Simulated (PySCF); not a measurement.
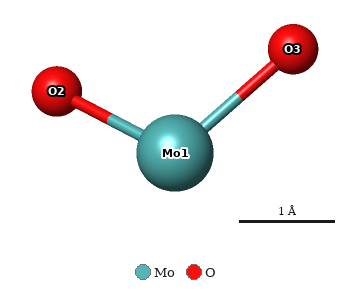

*The structure as given in the input (ball-and-stick view, seen at a tilt; atoms are numbered from 1 in the order of the input). Sticks mark near contacts.*

Bond lengths as drawn: Mo–O 1.66 Å.

## Frequency calculation of MoO$_{2}$

System: MoO$_{2}$.
Method: RKS-based PBE0, Mo def2-TZVP with ECP28, O def2-TZVP; non-relativistic Hamiltonian with a scalar-relativistic core potential; density fitting (PySCF 2.14.0).

## The input
```python
from pyscf import gto, scf, dft
mol = gto.M(atom='''
Mo     0.000000     0.000000    -0.250370
O      1.315817     0.000000     0.766126
O     -1.315817     0.000000     0.766126''',
    basis={'Mo': 'def2-TZVP', 'O': 'def2-TZVP'},
    ecp={'Mo': 'def2-TZVP'},
    charge=0, spin=0)
mf = dft.RKS(mol, xc='PBE0')
mf.grids.atom_grid = (75, 302)
aux = {'Mo': 'def2-universal-JKFIT', 'O': 'def2-universal-JKFIT'}
mf = mf.density_fit(auxbasis=aux)
mf.conv_tol = 1e-09
mf.diis_space = 10
mf.max_cycle = 60
mf.verbose = 4
mf.kernel()
```

The script is an equivalent of the set-up of the self-consistent field. The run itself was carried out by a driver, which started from the orbitals of the step before it where there was one and computed the further properties.

Machine: 2 threads of Arm Neoverse N1, 98 GiB of memory available, shared host.

Run as:
```bash
OMP_NUM_THREADS=2 python axn.py task.json out
```

## Log
```
init E= -218.529488393826
  HOMO = -0.219831509842745  LUMO = -0.131116837684953  gap/eV = 2.41405
cycle= 1 E= -218.529488393825  delta_E= 1.25e-12  |g|= 2.65e-06  |ddm|= 2.83e-06
  HOMO = -0.219831608459106  LUMO = -0.131116888037066  gap/eV = 2.41405
Extra cycle  E= -218.529488393811  delta_E= 1.41e-11  |g|= 9.03e-06  |ddm|= 5.22e-06
converged SCF energy = -218.529488393811
```

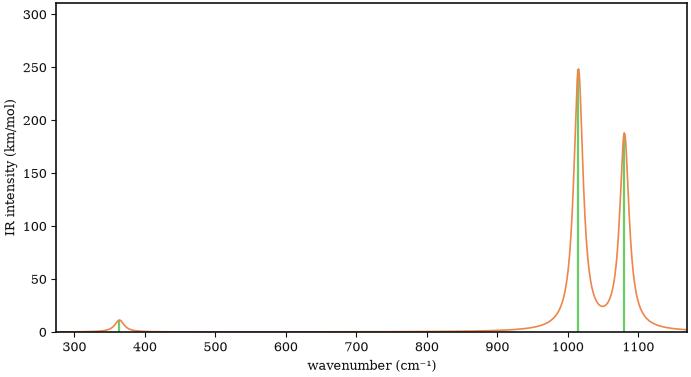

*Harmonic infrared spectrum, unscaled: sticks (degenerate modes added up, dark ones marked on the axis) with a Lorentzian envelope of 16 cm⁻¹ full width, scaled to the tallest stick.*

3 modes from 364 to 1080 cm⁻¹, none imaginary. The strongest line is at 1015 cm⁻¹ (248 km/mol). All modes, in cm⁻¹ (km/mol): 364 (11.4), 1015 (248), 1080 (187).

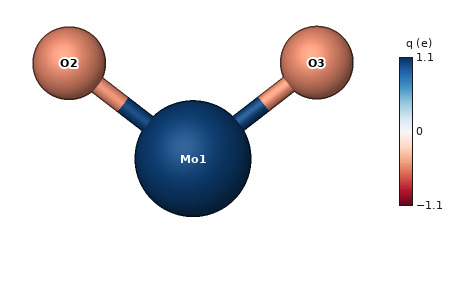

*Mulliken charges, as the colour of each atom (ball-and-stick view, seen on its broad side; atoms are numbered from 1 in the order of the input).*

By element: Mo +1.04 and O −0.52 e.

## Key numbers

```tsv
quantity	value
outcome	converged
total energy	−218.529488 hartree
HOMO	−5.98 eV
LUMO	−3.57 eV
zero-point energy	0.005603 hartree
dipole moment	4.24 D
wavenumbers, lowest and highest	364 and 1080 cm⁻¹
wall time	32 s (CPU time 59 s)
peak memory	0.94 GiB
```

## Notes

The run takes a singlet; with an open-shell metal another spin state may lie lower.
